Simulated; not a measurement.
# Simulated STM of Fe monolayer on Cr(110), started antiferromagnetic, part 2 of 4

What would an STM show on Fe monolayer on Cr(110), started antiferromagnetic at several biases?

Plane-wave DFT, PBE, built-in PAW (the session's first sound run).

So far, work function, upper face (eV): step 2 (relaxing the slab) 4.68.

In doubt: warnings of the run leave room for a lower electronic state, so energies may not be the lowest and differences between runs may mislead.

## (3) Band densities for the images

This step: plane-wave DFT, PBE, built-in PAW; Tersoff-Hamann images.

In the Tersoff-Hamann model the current follows the density of the states between the Fermi level and the bias, at the tip's place. That density is a faint tail, so the mesh is dense, empty bands are added and converged tightly, and narrow windows give the spectrum.

Contents of input.yaml:

```yaml
crystal:
  lattice:
    - [4.0729350596, 0.0, 0.0]
    - [0.0, 2.88, 0.0]
    - [0.0, 0.0, 25.084336568]
  atoms:
    - { symbol: Cr, position: [0.0, 0.0, 0.338856879] }
    - { symbol: Cr, position: [0.5, 0.5, 0.338856879] }
    - { symbol: Cr, position: [0.0, 0.5, 0.4200417062] }
    - { symbol: Cr, position: [0.5, 0.0, 0.4200417062] }
    - { symbol: Cr, position: [0.0, 0.0, 0.5005178864] }
    - { symbol: Cr, position: [0.5, 0.5, 0.500150776] }
    - { symbol: Cr, position: [0.0, 0.5, 0.5800066209] }
    - { symbol: Cr, position: [0.5, 0.0, 0.5803195408] }
    - { symbol: Fe, position: [0.0, 0.0, 0.6581144109], spin: 3.0 }
    - { symbol: Fe, position: [0.5, 0.5, 0.6564732878], spin: -3.0 }
magnetization:
  spin_polarized: true
kpoints:
  mp_grid: { grid: [16, 20, 1] }
hamiltonian:
  xc: pbe
scf:
  occupations: { method: fermi_dirac, width: 0.05 }
  convergence: { dr2_threshold: 1.0e-09 }
  n_extra_bands: 22
efield:
  axis: 3
  dipole_correction: true
  ramp_position: 0.97
  ramp_width: 0.06
output:
  band_densities:
    - { e_range: [-0.1, 0] }
    - { e_range: [-0.5, 0] }
    - { e_range: [-1.0, 0] }
    - { e_range: [0, 0.1] }
    - { e_range: [0, 0.5] }
    - { e_range: [0, 1.0] }
    - { e_range: [-2.0, -1.8] }
    - { e_range: [-1.8, -1.6] }
    - { e_range: [-1.6, -1.4] }
    - { e_range: [-1.4, -1.2] }
    - { e_range: [-1.2, -1.0] }
    - { e_range: [-1.0, -0.8] }
    - { e_range: [-0.8, -0.6] }
    - { e_range: [-0.6, -0.4] }
    - { e_range: [-0.4, -0.2] }
    - { e_range: [-0.2, 0.0] }
    - { e_range: [0.0, 0.2] }
    - { e_range: [0.2, 0.4] }
    - { e_range: [0.4, 0.6] }
    - { e_range: [0.6, 0.8] }
    - { e_range: [0.8, 1.0] }
    - { e_range: [1.0, 1.2] }
    - { e_range: [1.2, 1.4] }
    - { e_range: [1.4, 1.6] }
    - { e_range: [1.6, 1.8] }
    - { e_range: [1.8, 2.0] }
  band_residual_tolerance: 0.0001
  dos: { projected: true, e_range: [-5, 4] }
  write_potential: true
  write_density: true
  volumetric_format: npy
```

Started as:

```bash
> dft run input.yaml --threads 8 --pin off --max-ram 12288MiB --backend cpu --events-out ev --progress --plain --runs-dir out
```

Numbers of over 12 decimals in the logs are rounded to 6 here.

Log:

```text
[...]
Crystal: 10 atoms, lattice volume = 294.241 Å³
Basis set: ecut = 420 eV, 5775 PW (Γ)
Bands: 94, of which v1, the nominal top of the filled ones, is band 72 counted from 1 (71 counted from 0)
Symmetry: 4 space group operations
k-points: 99 of 320
[...]
Starting moments: Σ|m| = 6 μB on 2 of 10 sites
[...]
SCF iter   1: F=—  HF=-35996.026587 eV  |F-HF|=—  |Δ(HF+E_count)|=         —  Δρ=7.19e-2 (↑7.08e-2 ↓7.19e-2)  dr2=6.50e1  dr2_m=1.24e0  M=0.613 μB ∫|m|=5.037 μB  β_m=0.30  ethr=3.10e-3  p=-0.000 e·Å  D=-1.87e-6 V/Å  ΔV_dip=0.00 eV  dr2_dipole=6.25e0  V_vac-E_F(+/−)=6.81/6.81 eV  ⟨swp⟩=7.5  Hψ=83088  notcnv=0  defer=83
[...]
SCF iter  45: F=-35978.565506 eV  HF=-35978.565506 eV  |F-HF|=3.57e-10  |Δ(HF+E_count)|=  2.18e-11  Δρ=1.65e-7 (↑1.10e-7 ↓1.65e-7)  dr2=2.37e-10  dr2_m=5.13e-12  M=4.094 μB ∫|m|=14.150 μB  ethr=1.00e-12  p=0.012 e·Å  D=7.35e-3 V/Å  ΔV_dip=-0.18 eV  dr2_dipole=5.80e-15  V_vac-E_F(+/−)=4.67/4.86 eV  ⟨swp⟩=13.0  Hψ=73677  notcnv=0
SCF 1 converged in 45 iterations: F = -35978.565506 eV  dr2 = 2.37e-10
[...]
Starting moments: Σ|m| = 17.88 μB on 8 of 10 sites
SCF iter   1: F=—  HF=-35997.125069 eV  |F-HF|=—  |Δ(HF+E_count)|=         —  Δρ=9.88e-2 (↑9.88e-2 ↓7.26e-2)  dr2=6.43e1  dr2_m=8.07e0  M=4.646 μB ∫|m|=8.639 μB  β_m=0.56  ethr=3.10e-3  p=-0.000 e·Å  D=-1.87e-6 V/Å  ΔV_dip=0.00 eV  dr2_dipole=6.45e0  V_vac-E_F(+/−)=6.82/6.82 eV  ⟨swp⟩=8.2  Hψ=85292  notcnv=0  defer=11
[...]
efield: sawtooth ramp at fractional position 0.9700 (kept from the solve that this one continues, or follows in the run), width 0.0600; the density the first Hamiltonian is built on has a dipole p = -0.000 e·Å; the dipole correction subtracts the counter field D = -1.87e-6 V/Å, which shifts the + side's vacuum level by +0.00 eV against the − side's; the planar-averaged density in the ramp window peaks in size at 1.1e-5 e/Å³
[...]
SCF iter   2: F=—  HF=-35979.465759 eV  |F-HF|=—  |Δ(HF+E_count)|=    1.77e1  Δρ=3.29e-2 (↑3.29e-2 ↓2.75e-2)  dr2=7.23e0  dr2_m=1.47e0  M=4.510 μB ∫|m|=9.104 μB  β_m=0.37  ethr=3.10e-3  p=0.004 e·Å  D=2.49e-3 V/Å  ΔV_dip=-0.06 eV  dr2_dipole=1.12e0  V_vac-E_F(+/−)=6.13/6.20 eV  ⟨swp⟩=3.2  Hψ=47204  notcnv=0  defer=1143
[...]
SCF iter  20: F=-35978.572634 eV  HF=-35978.572634 eV  |F-HF|=1.21e-9  |Δ(HF+E_count)|=  1.96e-10  Δρ=2.03e-7 (↑1.98e-7 ↓2.03e-7)  dr2=9.26e-10  dr2_m=2.08e-11  M=4.316 μB ∫|m|=14.399 μB  ethr=1.00e-12  p=0.012 e·Å  D=7.38e-3 V/Å  ΔV_dip=-0.19 eV  dr2_dipole=2.28e-10  V_vac-E_F(+/−)=4.68/4.86 eV  ⟨swp⟩=13.1  Hψ=82648  notcnv=0
SCF 2 converged in 20 iterations: F = -35978.572634 eV  dr2 = 9.26e-10
WARN: the run's close named another order or size of the moments than the input gives or it holds, and an SCF from ferrimagnetic starting moments (-1.94, 1.94, 2.00, -2.00, 2.00, 2.00, 0.00, 0.00, 3.00, 3.00 Bohr magnetons, atom by atom) closed 7.13 meV lower in free energy than the state that the run had reached: every number and product of the report is of that SCF, unless a later one, a look outside its group or a [...]
Starting moments: Σ|m| = 19.89 μB on 9 of 10 sites
SCF iter   1: F=—  HF=-35997.318641 eV  |F-HF|=—  |Δ(HF+E_count)|=         —  Δρ=9.33e-2 (↑8.06e-2 ↓9.33e-2)  dr2=6.35e1  dr2_m=8.30e0  M=4.198 μB ∫|m|=9.428 μB  β_m=1.00  ethr=3.10e-3  p=-0.000 e·Å  D=-1.87e-6 V/Å  ΔV_dip=0.00 eV  dr2_dipole=6.00e0  V_vac-E_F(+/−)=6.81/6.81 eV  ⟨swp⟩=7.5  Hψ=83631  notcnv=0  defer=49
[...]
SCF iter  21: F=—  HF=-35978.565506 eV  |F-HF|=—  |Δ(HF+E_count)|=   4.85e-7  Δρ=5.88e-5 (↑5.51e-5 ↓5.88e-5)  dr2=1.63e-6  dr2_m=8.52e-6  M=4.094 μB ∫|m|=14.162 μB  β_m=0.70  ethr=2.38e-9  p=0.012 e·Å  D=7.33e-3 V/Å  ΔV_dip=-0.18 eV  dr2_dipole=4.38e-7  V_vac-E_F(+/−)=4.67/4.86 eV  ⟨swp⟩=3.8  Hψ=40872  notcnv=0  defer=580
[...]
solved again in the potential of the output density, not every published eigenvalue holds within its bar: in spin ↑, 2638 eigenvalues moved, the lowest at band 0; the one that moved furthest (k=98, band 0), published at -83.413 eV, moved by -0.00027 eV, against a bar of 0.00014 eV; in spin ↓, 2300 eigenvalues moved, the lowest at band 0; the one that moved furthest (k=98, band 0), published at -80.790 eV, moved by -0 [...]
[...]
NSCF: frozen V_eff on 99 k-points
[...]
SCF converged after 20 iterations
Magnetization: 4.3164 μB (74.1582 up, 69.8418 down)
Absolute magnetization: 14.3990 μB (∫|ρ↑−ρ↓|, with the PAW one-centre terms)
[...]
Per-site moments (μB) at R_I (Å): [(-1.821541, 1.028838), (1.828429, 1.028838), (1.118066, 1.022860), (-1.088576, 1.019770), (-0.807502, 1.014559), (0.869020, 1.019770), (0.528975, 1.003010), (-0.774980, 0.986791), (2.273348, 1.003010), (2.248122, 0.986791)]
Free energy (F): -35978.572634 eV
[...]
Internal energy: -35978.493760 eV  (E = F + TS)
E sigma→0 (E₀):  -35978.533197 eV
Entropy (-TS):   -0.078874 eV (-7.887 meV/atom)
Fermi energy:    4.792476 eV
Dipole field:    D = 0.007400 V/Å  (p = 0.012032 e·Å, saw-weighted, corrected)
Work function:   Φ+ = 4.6759 eV   Φ− = 4.8616 eV
[...]
--- Band table (eV; the first three rows and the last of 198) ---
  k-point 0 ↑: bands = [... 68 lower, 3.9612, 4.1029, 4.1718, 4.8107, 4.8825, 4.8884, 4.9302, 5.4621, ... 18 higher]
  k-point 1 ↑: bands = [... 68 lower, 3.9241, 4.0567, 4.2312, 4.6503, 4.7574, 4.9360, 5.0402, 5.4609, ... 18 higher]
  k-point 2 ↑: bands = [... 68 lower, 3.8687, 4.0422, 4.2348, 4.3561, 4.6945, 4.8897, 5.1111, 5.2801, ... 18 higher]
  k-point 98 ↓: bands = [... 68 lower, 5.5822, 5.7730, 5.7812, 5.7866, 5.8613, 5.8669, 5.8921, 5.9218, ... 18 higher]
--- Band densities, each state counted as filled ---
  window                                       electrons  max residual (eV)  cut levels
  e_range: [-0.1, 0]                 0.531250 + 0.484375             4.1e-6           0
  e_range: [-0.5, 0]                 2.306250 + 2.468750             4.1e-6           0
  e_range: [-1, 0]                   5.428125 + 5.728125             4.1e-6           0
  e_range: [0, 0.1]                  0.531250 + 0.450000             8.1e-6           0
  e_range: [0, 0.5]                  2.550000 + 2.581250             2.9e-5           0
  e_range: [0, 1]                    6.456250 + 7.340625             5.0e-5           0
  e_range: [-2, -1.8]                2.171875 + 2.009375             3.0e-6           0
  e_range: [-1.8, -1.6]              1.878125 + 1.656250             2.9e-6           0
  e_range: [-1.6, -1.4]              2.046875 + 1.871875             2.9e-6           0
  e_range: [-1.4, -1.2]              1.796875 + 1.943750             2.7e-6           0
  e_range: [-1.2, -1]                1.887500 + 1.771875             2.9e-6           0
  e_range: [-1, -0.8]                1.587500 + 1.559375             2.5e-6           0
  e_range: [-0.8, -0.6]              1.062500 + 1.221875             2.2e-6           0
  e_range: [-0.6, -0.4]              0.837500 + 1.071875             2.6e-6           0
  e_range: [-0.4, -0.2]              0.896875 + 1.037500             2.9e-6           0
  e_range: [-0.2, 0]                 1.043750 + 0.837500             4.1e-6           0
  e_range: [0, 0.2]                  1.096875 + 0.934375             1.2e-5           0
  e_range: [0.2, 0.4]                0.906250 + 1.012500             1.5e-5           0
  e_range: [0.4, 0.6]                1.100000 + 1.300000             5.0e-5           0
  e_range: [0.6, 0.8]                1.481250 + 1.962500             4.9e-5           0
  e_range: [0.8, 1]                  1.871875 + 2.131250             4.2e-5           0
  e_range: [1, 1.2]                  2.684375 + 2.887500             3.7e-5           0
  e_range: [1.2, 1.4]                2.178125 + 3.162500             3.1e-5           0
  e_range: [1.4, 1.6]                2.018750 + 2.481250             4.4e-6           0
  e_range: [1.6, 1.8]                1.396875 + 1.781250             4.8e-6           0
  e_range: [1.8, 2]                  1.606250 + 2.093750             4.4e-6           0
```

The job ended after 32 min (8 threads of Arm Neoverse N1, shared host; peak memory 5.6 GiB).

Numbers from this step:

```yaml
energy_at_zero_smearing: -35978.5332 eV
total_moment: 4.316 μB
work_function_upper_face: 4.676 eV
work_function_lower_face: 4.862 eV
dipole_along_the_normal: 0.01203 e·Å
decay_constant_at_minus_0p1_v: 1.088 Å⁻¹
decay_constant_at_minus_0p5_v: 1.139 Å⁻¹
decay_constant_at_minus_1_v: 1.175 Å⁻¹
decay_constant_at_plus_0p1_v: 1.062 Å⁻¹
decay_constant_at_plus_0p5_v: 1.081 Å⁻¹
decay_constant_at_plus_1_v: 1.064 Å⁻¹
step_between_the_vacuum_levels: -0.1856 eV
```

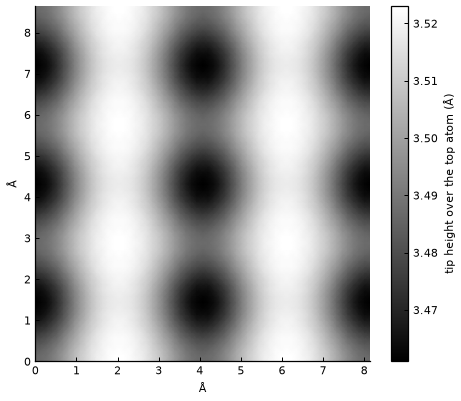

Tip height over the top atom over a1 and a2. Constant current at the density 1.482e-04 e/Å^3, sample bias +0.5 V. The cell is repeated, with its origin at the lower left corner.

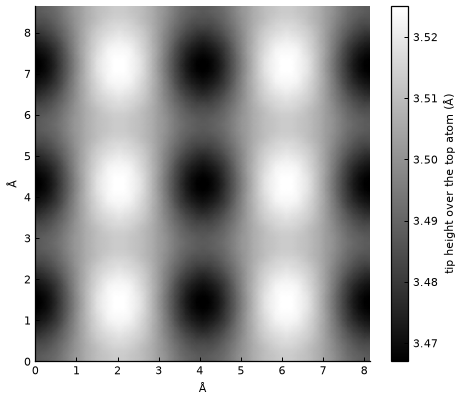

Tip height over the top atom over a1 and a2. Constant current at the density 2.884e-04 e/Å^3, sample bias +1 V. The cell is repeated, with its origin at the lower left corner.

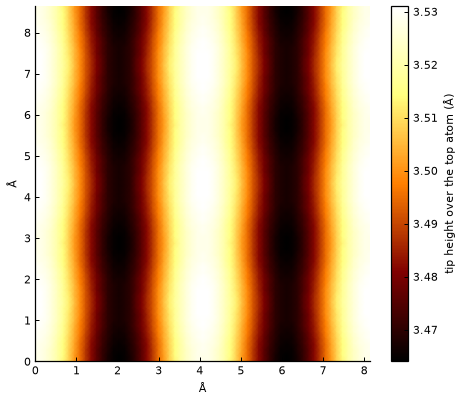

Tip height over the top atom over a1 and a2. Constant current at the density 1.107e-04 e/Å^3, sample bias -0.5 V, tip polarisation 0.4 along the up spin. The cell is repeated, with its origin at the lower left corner.

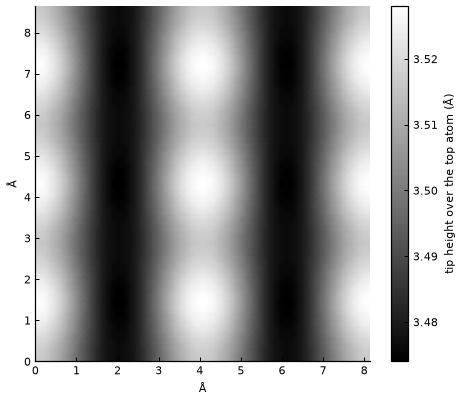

Tip height over the top atom over a1 and a2. Constant current at the density 1.668e-04 e/Å^3, sample bias -1 V, tip polarisation 0.4 along the up spin. The cell is repeated, with its origin at the lower left corner.

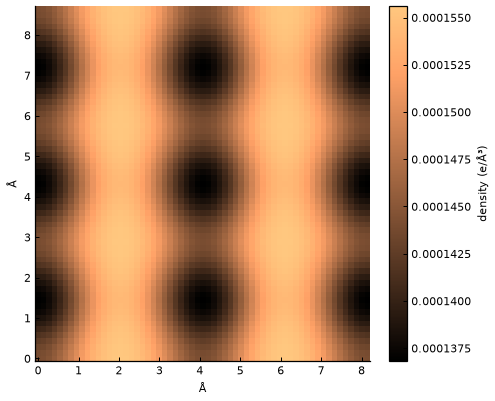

Density over a1 and a2. Constant height 3.5 Å over the top atom, sample bias +0.5 V. The cell is repeated, with its origin at the lower left corner.

The local density of states 4 A over the top atom by energy, zero at the Fermi level; values in e/(Å³ eV):

| energy (eV) | mean over the cell | over the first top atom | over the second top atom | over Fe (atom 9) | over Cr (atom 7) |
| --- | --- | --- | --- | --- | --- |
| -1.90 | 3.0e-6 | 3.3e-6 | 2.4e-6 | 3.3e-6 | 3.6e-6 |
| -1.70 | 4.9e-6 | 4.9e-6 | 4.6e-6 | 4.9e-6 | 5.3e-6 |
| -1.50 | 7.4e-6 | 7.0e-6 | 7.7e-6 | 7.0e-6 | 7.3e-6 |
| -1.30 | 9.9e-6 | 1.0e-5 | 9.8e-6 | 1.0e-5 | 1.0e-5 |
| -1.10 | 1.4e-5 | 1.4e-5 | 1.3e-5 | 1.4e-5 | 1.3e-5 |
| -0.90 | 3.1e-5 | 3.2e-5 | 2.8e-5 | 3.2e-5 | 3.3e-5 |
| -0.70 | 4.8e-5 | 4.6e-5 | 4.7e-5 | 4.6e-5 | 5.1e-5 |
| -0.50 | 4.4e-5 | 4.2e-5 | 4.4e-5 | 4.2e-5 | 4.5e-5 |
| -0.30 | 7.4e-5 | 7.4e-5 | 7.3e-5 | 7.4e-5 | 7.7e-5 |
| -0.10 | 1.0e-4 | 1.0e-4 | 9.9e-5 | 1.0e-4 | 1.0e-4 |
| -0.05 | 1.2e-4 | 1.2e-4 | 1.2e-4 | 1.2e-4 | 1.2e-4 |
| 0.05 | 1.3e-4 | 1.3e-4 | 1.4e-4 | 1.3e-4 | 1.3e-4 |
| 0.10 | 1.1e-4 | 1.1e-4 | 1.1e-4 | 1.1e-4 | 1.1e-4 |
| 0.30 | 7.7e-5 | 7.4e-5 | 8.2e-5 | 7.4e-5 | 7.1e-5 |
| 0.50 | 1.2e-4 | 1.1e-4 | 1.4e-4 | 1.1e-4 | 1.1e-4 |
| 0.70 | 1.1e-4 | 1.0e-4 | 1.1e-4 | 1.0e-4 | 1.0e-4 |
| 0.90 | 8.2e-5 | 8.9e-5 | 7.7e-5 | 8.9e-5 | 8.7e-5 |
| 1.10 | 1.0e-4 | 1.1e-4 | 9.6e-5 | 1.1e-4 | 1.0e-4 |
| 1.30 | 1.0e-4 | 1.1e-4 | 1.0e-4 | 1.1e-4 | 1.0e-4 |
| 1.50 | 1.0e-4 | 1.2e-4 | 8.9e-5 | 1.2e-4 | 1.2e-4 |
| 1.70 | 1.1e-4 | 1.1e-4 | 1.1e-4 | 1.1e-4 | 1.0e-4 |
| 1.90 | 1.5e-4 | 1.5e-4 | 1.4e-4 | 1.5e-4 | 1.5e-4 |

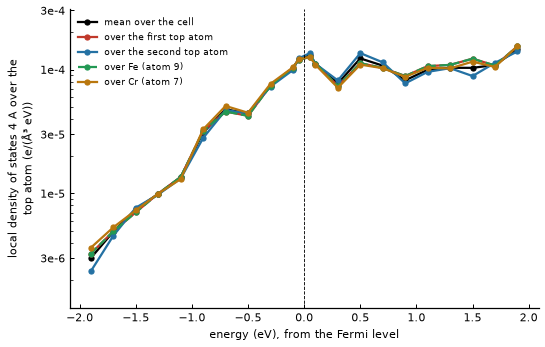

Local density of states 4 A over the top atom, plotted against energy.

Spin polarisation of the vacuum states at 4 A against energy, zero at the Fermi level:

| energy (eV) | mean over the cell | over the first top atom | over the second top atom | over Fe (atom 9) | over Cr (atom 7) |
| --- | --- | --- | --- | --- | --- |
| -1.90 | 0.0222 | -0.225 | 0.344 | -0.225 | -0.220 |
| -1.70 | 0.0698 | 0.217 | -0.0333 | 0.217 | 0.0729 |
| -1.50 | 0.338 | 0.375 | 0.344 | 0.375 | 0.366 |
| -1.30 | -0.00628 | 0.0350 | 0.0370 | 0.0350 | -0.0145 |
| -1.10 | -0.234 | -0.130 | -0.257 | -0.130 | -0.178 |
| -0.90 | -0.728 | -0.660 | -0.766 | -0.660 | -0.685 |
| -0.70 | -0.599 | -0.574 | -0.592 | -0.574 | -0.613 |
| -0.50 | -0.460 | -0.492 | -0.399 | -0.492 | -0.518 |
| -0.30 | -0.358 | -0.275 | -0.416 | -0.275 | -0.313 |
| -0.10 | -0.0142 | 0.100 | -0.108 | 0.100 | 0.0744 |
| -0.05 | 0.0740 | 0.201 | -0.0287 | 0.201 | 0.179 |
| 0.05 | -0.366 | -0.337 | -0.382 | -0.337 | -0.334 |
| 0.10 | -0.456 | -0.456 | -0.446 | -0.456 | -0.442 |
| 0.30 | 0.0271 | 0.0355 | 0.0236 | 0.0355 | 0.0654 |
| 0.50 | 0.277 | 0.319 | 0.240 | 0.319 | 0.296 |
| 0.70 | -0.109 | -0.0744 | -0.144 | -0.0744 | -0.127 |
| 0.90 | -0.0488 | -0.0814 | -0.0268 | -0.0814 | -0.0962 |
| 1.10 | 0.169 | 0.0646 | 0.263 | 0.0646 | 0.0742 |
| 1.30 | 0.0221 | -0.0962 | 0.115 | -0.0962 | -0.0443 |
| 1.50 | 0.249 | 0.152 | 0.339 | 0.152 | 0.215 |
| 1.70 | 0.132 | 0.116 | 0.135 | 0.116 | 0.141 |
| 1.90 | -0.0123 | -0.0372 | 0.00934 | -0.0372 | -0.0341 |

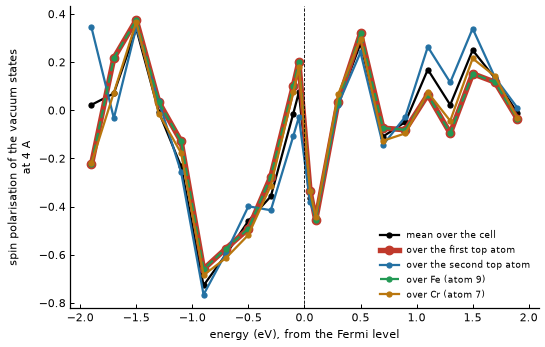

Spin polarisation of the vacuum states at 4 A, plotted against energy.

States from 0 to 0.1 eV. Planar mean of the window's density against height over the top atom:

| height over the top atom (Å) | planar mean of the window's density (e/Å³) |
| --- | --- |
| 1.50 | 0.00176 |
| 1.75 | 0.00115 |
| 2.00 | 7.3e-4 |
| 2.25 | 4.6e-4 |
| 2.50 | 2.8e-4 |
| 2.75 | 1.7e-4 |
| 3.00 | 1.0e-4 |
| 3.25 | 6.3e-5 |
| 3.50 | 3.8e-5 |
| 3.75 | 2.2e-5 |
| 4.00 | 1.3e-5 |
| 4.25 | 7.7e-6 |
| 4.50 | 4.5e-6 |
| 4.75 | 2.6e-6 |
| 5.00 | 1.5e-6 |
| 5.25 | 8.6e-7 |
| 5.50 | 4.9e-7 |
| 5.75 | 2.8e-7 |
| 6.00 | 1.6e-7 |
| 6.25 | 9.3e-8 |
| 6.50 | 5.3e-8 |
| 6.75 | 3.0e-8 |
| 7.00 | 1.7e-8 |

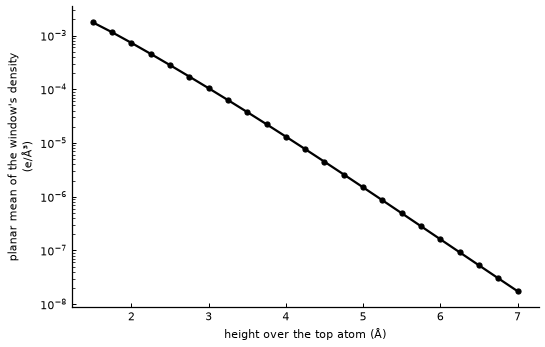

Planar mean of the window's density, plotted against height over the top atom.

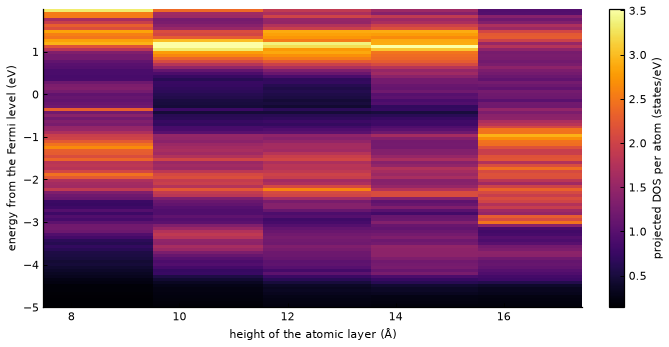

Projected DOS per atom over height of the atomic layer and energy from the Fermi level. Layers: Cr2 Cr2 Cr2 Cr2 Fe2 from below.

Site moment by atom:

| atom | site moment (μB) |
| --- | --- |
| Cr1 | -1.82 |
| Cr2 | 1.83 |
| Cr3 | 1.12 |
| Cr4 | -1.09 |
| Cr5 | -0.81 |
| Cr6 | 0.87 |
| Cr7 | 0.53 |
| Cr8 | -0.77 |
| Fe9 | 2.27 |
| Fe10 | 2.25 |

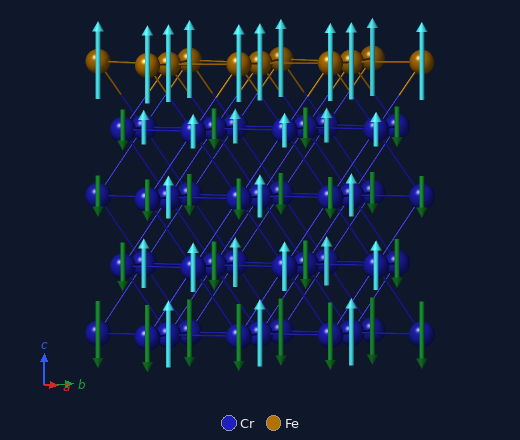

Site moment as arrows, the longest 2.27 μB. Up and down stand for the sign. Arrows give size and sign along the axis of quantisation, drawn up and down the page. Each arrow also spans its atom, so small moments look longer than they are. The two directions have two colours. 1×3×1 cells are drawn. Some periodic images of atoms are drawn too.

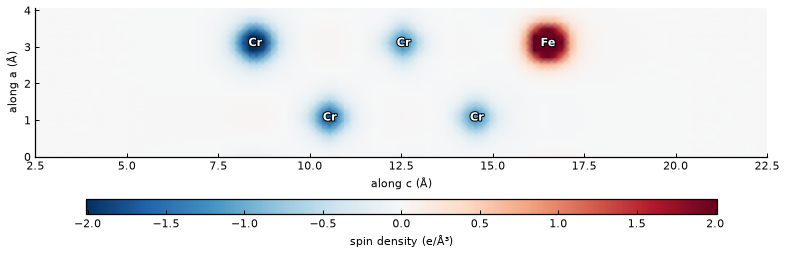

Spin density in the ca plane at fractional y = 0.000, with atoms of Cr and Fe within 0.2 Å of it. The map starts off the cell's origin, so that atoms lie inside it. The far vacuum is left out of the map.

(Continued in part 3 of 4.)

[Logs are printed without paths, hosts, clocks, repeated set-up lines and the standing remarks that a program may print on its own settings, such as how far it seeks lower states.]

[Hosts, paths, dates, database ids (printed as entryN), source tags and the programs' standing remarks are cut or masked in the printed files.]
